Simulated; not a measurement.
**Geometry relaxation of LiC₁₈ (part 3 of 3)**

LiC₁₈ (slab, 19 atoms in the cell); DFT PBE, scalar-relativistic, plane waves, PAW, spin-polarised; cutoff 420 eV, 2×2×1 k-mesh, Gaussian smearing of 0.05 eV, collinear spins. It belongs to a series of runs on one base structure; here: end point A relaxed.

Geometry of the input (Å; fractional positions):
```
7.3980  0.0000  0.0000
-3.6990  6.4069  0.0000
0.0000  0.0000  12.0000
C  0.0000  0.0000  0.0833
C  0.2222  0.1111  0.0833
C  0.0000  0.3333  0.0833
C  0.2222  0.4444  0.0833
C  -0.0000  0.6667  0.0833
C  0.2222  0.7778  0.0833
C  0.3333  0.0000  0.0833
C  0.5556  0.1111  0.0833
C  0.3333  0.3333  0.0833
C  0.5556  0.4444  0.0833
C  0.3333  0.6667  0.0833
C  0.5556  0.7778  0.0833
C  0.6667  0.0000  0.0833
C  0.8889  0.1111  0.0833
C  0.6667  0.3333  0.0833
C  0.8889  0.4444  0.0833
C  0.6667  0.6667  0.0833
C  0.8889  0.7778  0.0833
Li 0.9020  0.7787  0.2575
```

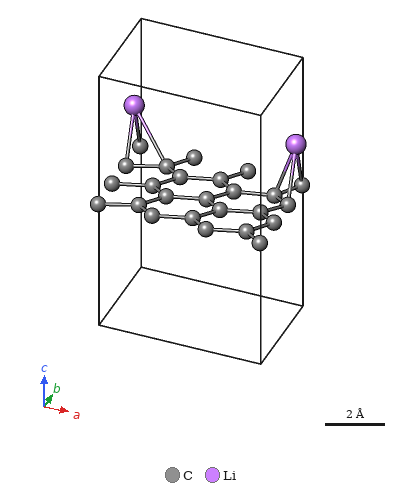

**Figure 1.** The geometry at step 6 of the log (ball-and-stick view of the cell of the calculation, with the vacuum cut short, seen slightly off an axis).

Trajectory as extended XYZ, continued:
```
19
Lattice="7.3980 0.0000 0.0000 -3.6990 6.4069 0.0000 0.0000 0.0000 12.0000" Properties=species:S:1:pos:R:3:forces:R:3 step=2 energy=-4721.02516
C    -0.0013    0.0038    0.9949   -0.0029   0.0031   0.0229
C     1.2341    0.7137    1.0173    0.0697   0.0272   0.0078
C    -1.2335    2.1356    1.0229    0.0234   0.0092   0.0168
C    -0.0011    2.8473    1.0179   -0.0022   0.0001   0.0189
C    -2.4637    4.2689    0.9926    0.0013  -0.0046   0.0325
C    -1.2310    4.9839    1.0170    0.0607   0.0511   0.0069
C     2.4665    0.0008    1.0133    0.0218   0.0149   0.0327
C     3.6981    0.7117    1.0158    0.0014   0.0005  -0.0223
C     1.2314    2.1359    1.0232   -0.0180   0.0167   0.0159
C     2.4643    2.8446    1.0168    0.0152  -0.0696   0.0052
C    -0.0008    4.2703    1.0231    0.0093  -0.0258   0.0168
C     1.2293    4.9838    1.0166   -0.0530   0.0531   0.0042
C     4.9295    0.0005    1.0116   -0.0073   0.0025   0.0289
C     6.1615    0.7135    1.0164   -0.0826   0.0220   0.0031
C     3.6978    2.1337    1.0122   -0.0034  -0.0147   0.0300
C     4.9314    2.8441    1.0163   -0.0204  -0.0842   0.0029
C     2.4614    4.2691    0.9967   -0.0082  -0.0048   0.0041
C     3.6975    4.9829    0.9292   -0.0407  -0.0056   0.0261
Li    3.8121    4.9928    2.9366    0.0358   0.0090  -0.2537
19
Lattice="7.3980 0.0000 0.0000 -3.6990 6.4069 0.0000 0.0000 0.0000 12.0000" Properties=species:S:1:pos:R:3:forces:R:3 step=3 energy=-4721.03552
C    -0.0031    0.0038    0.9858   -0.0051  -0.0150   0.0089
C     1.2335    0.7138    1.0229   -0.0032   0.0006   0.0083
C    -1.2351    2.1351    1.0356    0.0079   0.0027  -0.0054
C    -0.0028    2.8468    1.0328   -0.0021  -0.0001  -0.0045
C    -2.4649    4.2681    0.9825   -0.0141   0.0008   0.0052
C    -1.2316    4.9842    1.0219   -0.0018  -0.0017   0.0114
C     2.4657    0.0009    1.0238    0.0039   0.0037  -0.0186
C     3.6965    0.7112    1.0266    0.0012   0.0006   0.0306
C     1.2296    2.1356    1.0367   -0.0051   0.0078  -0.0035
C     2.4629    2.8430    1.0224    0.0002   0.0042   0.0010
C    -0.0022    4.2697    1.0363    0.0060  -0.0097  -0.0040
C     1.2269    4.9842    1.0221    0.0030   0.0000   0.0007
C     4.9272    0.0003    1.0213    0.0049  -0.0041  -0.0210
C     6.1585    0.7134    1.0213   -0.0059  -0.0003   0.0038
C     3.6960    2.1324    1.0220   -0.0023   0.0034  -0.0209
C     4.9294    2.8422    1.0206   -0.0031  -0.0038   0.0067
C     2.4593    4.2684    0.9881    0.0068   0.0038  -0.0002
C     3.6954    4.9824    0.9023   -0.0456  -0.0119  -0.0369
Li    3.8424    5.0012    2.8648    0.0543   0.0190   0.0387
19
Lattice="7.3980 0.0000 0.0000 -3.6990 6.4069 0.0000 0.0000 0.0000 12.0000" Properties=species:S:1:pos:R:3:forces:R:3 step=4 energy=-4721.05875
C    -0.0134   -0.0010    0.9820   -0.0200  -0.0231   0.0150
C     1.2237    0.7094    1.0249   -0.0275  -0.0060   0.0108
C    -1.2450    2.1299    1.0366   -0.0041  -0.0018  -0.0072
C    -0.0127    2.8417    1.0355   -0.0033  -0.0013  -0.0043
C    -2.4748    4.2625    0.9749   -0.0312  -0.0146   0.0087
C    -1.2409    4.9789    1.0228   -0.0245  -0.0226   0.0131
C     2.4565   -0.0037    1.0276    0.0069   0.0057   0.0015
C     3.6870    0.7064    1.0317    0.0055   0.0036   0.0045
C     1.2198    2.1314    1.0402    0.0068   0.0107  -0.0051
C     2.4530    2.8384    1.0245   -0.0012   0.0307  -0.0106
C    -0.0114    4.2642    1.0397    0.0135  -0.0021  -0.0047
C     1.2174    4.9790    1.0249    0.0256  -0.0176  -0.0095
C     4.9174   -0.0049    1.0227    0.0071  -0.0084  -0.0083
C     6.1480    0.7084    1.0215    0.0067  -0.0051  -0.0085
C     3.6859    2.1274    1.0226   -0.0047   0.0121  -0.0091
C     4.9193    2.8365    1.0190   -0.0018   0.0116  -0.0099
C     2.4494    4.2634    0.9909   -0.0156  -0.0101  -0.0525
C     3.6844    4.9771    0.8986   -0.0846  -0.0527   0.0640
Li    4.0201    5.0918    2.8494    0.1463   0.0911   0.0123
19
Lattice="7.3980 0.0000 0.0000 -3.6990 6.4069 0.0000 0.0000 0.0000 12.0000" Properties=species:S:1:pos:R:3:forces:R:3 step=5 energy=-4721.10864
C    -0.0232   -0.0063    0.9813   -0.0502  -0.0372   0.0093
C     1.2143    0.7042    1.0279   -0.0502  -0.0072   0.0204
C    -1.2545    2.1240    1.0365   -0.0169  -0.0060  -0.0094
C    -0.0220    2.8358    1.0369   -0.0028  -0.0019  -0.0051
C    -2.4839    4.2561    0.9728   -0.0626  -0.0434  -0.0029
C    -1.2498    4.9727    1.0251   -0.0390  -0.0436   0.0238
C     2.4476   -0.0093    1.0331    0.0106   0.0064   0.0078
C     3.6780    0.7007    1.0351    0.0155   0.0094   0.0129
C     1.2105    2.1262    1.0424    0.0126   0.0192  -0.0022
C     2.4438    2.8329    1.0257   -0.0045   0.0606  -0.0145
C    -0.0200    4.2580    1.0416    0.0220  -0.0009  -0.0022
C     1.2084    4.9730    1.0264    0.0501  -0.0386  -0.0130
C     4.9081   -0.0110    1.0243    0.0107  -0.0094  -0.0110
C     6.1380    0.7027    1.0215    0.0177  -0.0051  -0.0142
C     3.6764    2.1218    1.0238   -0.0019   0.0201  -0.0130
C     4.9097    2.8301    1.0182    0.0033   0.0196  -0.0208
C     2.4399    4.2574    0.9938   -0.0289  -0.0170  -0.0949
C     3.6746    4.9710    0.9039   -0.1389  -0.0977   0.1063
Li    4.1877    5.1968    2.8198    0.2535   0.1725   0.0228
19
Lattice="7.3980 0.0000 0.0000 -3.6990 6.4069 0.0000 0.0000 0.0000 12.0000" Properties=species:S:1:pos:R:3:forces:R:3 step=6 energy=-4721.18637
C    -0.0336   -0.0131    0.9880   -0.0522  -0.0356   0.0128
C     1.2046    0.6985    1.0352   -0.0478  -0.0087   0.0127
C    -1.2629    2.1185    1.0321   -0.0287  -0.0131  -0.0152
C    -0.0303    2.8303    1.0339   -0.0100  -0.0080  -0.0005
C    -2.4943    4.2491    0.9779   -0.0652  -0.0369   0.0209
C    -1.2592    4.9659    1.0323   -0.0307  -0.0399   0.0078
C     2.4393   -0.0148    1.0415   -0.0065  -0.0082   0.0219
C     3.6703    0.6956    1.0361    0.0092   0.0040   0.0194
C     1.2020    2.1213    1.0403   -0.0042   0.0021   0.0037
C     2.4350    2.8279    1.0195   -0.0125   0.0258  -0.0158
C    -0.0280    4.2520    1.0398   -0.0019  -0.0027   0.0030
C     1.2003    4.9667    1.0209    0.0169  -0.0285  -0.0157
C     4.9001   -0.0169    1.0216   -0.0105  -0.0079  -0.0079
C     6.1290    0.6972    1.0187    0.0122   0.0016  -0.0045
C     3.6679    2.1168    1.0202   -0.0086  -0.0013  -0.0108
C     4.9010    2.8239    1.0141    0.0090   0.0067  -0.0121
C     2.4292    4.2504    0.9875   -0.0209  -0.0083  -0.0406
C     3.6629    4.9633    0.9223   -0.0688  -0.0607   0.1309
Li    4.3503    5.3040    2.8079    0.3211   0.2197  -0.1103
19
Lattice="7.3980 0.0000 0.0000 -3.6990 6.4069 0.0000 0.0000 0.0000 12.0000" Properties=species:S:1:pos:R:3:forces:R:3 step=7 energy=-4721.27673
C    -0.0431   -0.0181    0.9873   -0.0859  -0.0468   0.0131
C     1.1953    0.6937    1.0347   -0.0719  -0.0108   0.0175
C    -1.2724    2.1125    1.0327   -0.0324  -0.0130  -0.0151
C    -0.0397    2.8243    1.0360   -0.0069  -0.0071  -0.0047
C    -2.5030    4.2426    0.9784   -0.0921  -0.0673   0.0155
C    -1.2673    4.9594    1.0309   -0.0446  -0.0631   0.0142
C     2.4306   -0.0204    1.0446   -0.0100  -0.0110   0.0179
C     3.6615    0.6900    1.0417    0.0310   0.0174   0.0212
C     1.1928    2.1163    1.0427    0.0087   0.0171   0.0022
C     2.4259    2.8224    1.0237   -0.0148   0.0527  -0.0147
C    -0.0364    4.2456    1.0415    0.0150   0.0023   0.0002
C     1.1915    4.9607    1.0246    0.0390  -0.0449  -0.0141
C     4.8909   -0.0230    1.0259   -0.0053  -0.0060  -0.0096
C     6.1192    0.6915    1.0202    0.0340  -0.0012  -0.0153
C     3.6586    2.1110    1.0249   -0.0032   0.0053  -0.0121
C     4.8917    2.8175    1.0162    0.0163   0.0279  -0.0234
C     2.4204    4.2447    0.9947   -0.0162  -0.0064  -0.0626
C     3.6542    4.9578    0.9334   -0.1001  -0.0841   0.1714
Li    4.5128    5.4084    2.7559    0.3393   0.2390  -0.1008
19
Lattice="7.3980 0.0000 0.0000 -3.6990 6.4069 0.0000 0.0000 0.0000 12.0000" Properties=species:S:1:pos:R:3:forces:R:3 step=8 energy=-4721.35942
C    -0.0526   -0.0236    0.9919   -0.0967  -0.0490   0.0238
C     1.1863    0.6892    1.0315   -0.0826  -0.0135   0.0048
C    -1.2817    2.1065    1.0321   -0.0292  -0.0106  -0.0079
C    -0.0490    2.8183    1.0359   -0.0083  -0.0080  -0.0059
C    -2.5120    4.2364    0.9847   -0.0952  -0.0768   0.0247
C    -1.2751    4.9530    1.0271   -0.0504  -0.0752   0.0019
C     2.4226   -0.0257    1.0425   -0.0206  -0.0182   0.0029
C     3.6535    0.6847    1.0445    0.0521   0.0305   0.0058
C     1.1837    2.1115    1.0420    0.0237   0.0243  -0.0070
C     2.4169    2.8172    1.0260   -0.0084   0.0516  -0.0059
C    -0.0445    4.2391    1.0403    0.0258   0.0136  -0.0102
C     1.1830    4.9545    1.0264    0.0420  -0.0379  -0.0053
C     4.8821   -0.0290    1.0289   -0.0037  -0.0059  -0.0030
C     6.1099    0.6858    1.0230    0.0529   0.0005  -0.0258
C     3.6496    2.1055    1.0282   -0.0022   0.0067  -0.0041
C     4.8826    2.8115    1.0196    0.0262   0.0453  -0.0319
C     2.4115    4.2389    1.0031    0.0075   0.0069  -0.0453
C     3.6454    4.9520    0.9552   -0.0878  -0.0754   0.1481
Li    4.6713    5.5108    2.7069    0.2548   0.1909  -0.0586
19
Lattice="7.3980 0.0000 0.0000 -3.6990 6.4069 0.0000 0.0000 0.0000 12.0000" Properties=species:S:1:pos:R:3:forces:R:3 step=9 energy=-4721.40878
C    -0.0644   -0.0322    1.0096    0.0303   0.0197   0.0053
C     1.1750    0.6840    1.0203    0.0282  -0.0380  -0.0010
C    -1.2911    2.0999    1.0279    0.0177   0.0079  -0.0225
C    -0.0581    2.8117    1.0284    0.0128   0.0081   0.0138
C    -2.5243    4.2283    1.0077    0.0371   0.0131   0.0067
C    -1.2844    4.9436    1.0189   -0.0131   0.0415  -0.0025
C     2.4150   -0.0316    1.0235   -0.0405  -0.0245   0.0018
C     3.6474    0.6799    1.0326   -0.0306  -0.0193  -0.0011
C     1.1754    2.1070    1.0319   -0.0191  -0.0282  -0.0102
C     2.4083    2.8125    1.0263   -0.0007  -0.0308  -0.0156
C    -0.0518    4.2323    1.0313   -0.0325  -0.0028  -0.0107
C     1.1758    4.9472    1.0265   -0.0260   0.0185  -0.0173
C     4.8747   -0.0360    1.0269   -0.0096   0.0149   0.0019
C     6.1019    0.6794    1.0252   -0.0148  -0.0076   0.0043
C     3.6412    2.1007    1.0267    0.0059  -0.0184  -0.0019
C     4.8742    2.8058    1.0238   -0.0121  -0.0114   0.0092
C     2.4027    4.2324    1.0182    0.0019   0.0016   0.0328
C     3.6346    4.9436    1.0016    0.0042   0.0110   0.0140
Li    4.8313    5.6283    2.6826    0.0607   0.0446  -0.0075
19
Lattice="7.3980 0.0000 0.0000 -3.6990 6.4069 0.0000 0.0000 0.0000 12.0000" Properties=species:S:1:pos:R:3:forces:R:3 step=10 energy=-4721.41127
C    -0.0659   -0.0335    1.0146   -0.0011   0.0014   0.0000
C     1.1732    0.6819    1.0155   -0.0010   0.0001  -0.0013
C    -1.2928    2.0985    1.0261    0.0009   0.0003   0.0017
C    -0.0599    2.8104    1.0264    0.0025   0.0016  -0.0007
C    -2.5258    4.2271    1.0145    0.0012  -0.0018   0.0007
C    -1.2867    4.9425    1.0154   -0.0004  -0.0014  -0.0016
C     2.4123   -0.0335    1.0156    0.0000  -0.0001  -0.0001
C     3.6446    0.6780    1.0274   -0.0010  -0.0005  -0.0006
C     1.1732    2.1048    1.0273   -0.0007  -0.0001  -0.0009
C     2.4062    2.8104    1.0260   -0.0008   0.0003   0.0011
C    -0.0544    4.2310    1.0273   -0.0002  -0.0006  -0.0009
C     1.1732    4.9461    1.0260   -0.0002  -0.0006   0.0012
C     4.8722   -0.0372    1.0262    0.0002   0.0021  -0.0002
C     6.0997    0.6779    1.0268   -0.0009  -0.0006  -0.0008
C     3.6391    2.0986    1.0261    0.0014  -0.0009   0.0000
C     4.8722    2.8042    1.0267   -0.0011  -0.0004  -0.0008
C     2.4008    4.2310    1.0263   -0.0008  -0.0008  -0.0002
C     3.6330    4.9425    1.0139   -0.0015  -0.0005   0.0029
Li    4.8695    5.6560    2.6820    0.0035   0.0026   0.0005
```

Summary:

```csv
quantity,value
outcome,converged
electrons treated,75
free energy,−4721.4113 eV
Fermi energy,0.548 eV
net moment of the cell,0.00 μB
integrated absolute moment,0.00 μB
final volume,568.78 Å³
largest force (length of the vector) at the end,0.004 eV/Å
hardware,"2 threads of AMD EPYC (Zen 3), 24 GiB of memory available, shared host"
wall time,63 s (CPU time 2.1 min)
peak memory,0.97 GiB
```

Notes:

The program warns: starting moments were lost or changed. The k-point mesh may be coarse for a cell of this size, so the results may not be converged.
